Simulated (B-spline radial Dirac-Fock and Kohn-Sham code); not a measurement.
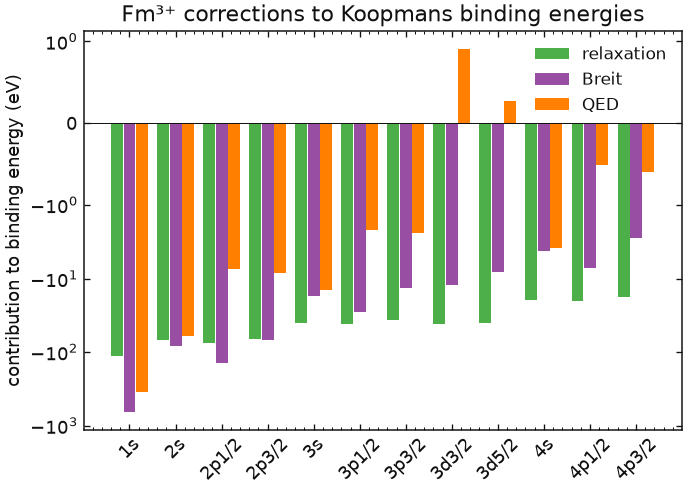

Bars give the relaxation, Breit and QED contributions (eV) to the binding energies of the deepest subshells, counted from the Koopmans value, on an axis that is logarithmic beyond ±1 eV. Species: fermium in charge state +3 (Fm³⁺), configuration [Rn] 5f10 6d1, which is not the ground configuration. Computed with a radial B-spline solver: Dirac–Fock ΔSCF (average of configuration, Fermi nucleus, Breit and QED terms, no correlation). Open shells are averaged over j.

How does the QED term of 2p1/2 compare with that of 1s?

−7.5 eV against −346 eV; the QED terms are weighted to the region near the nucleus, where s electrons have the most density.

Which correction is largest for 1s?

Breit, −645 eV.

For which subshell is the relaxation energy largest in size?

1s, −114 eV.
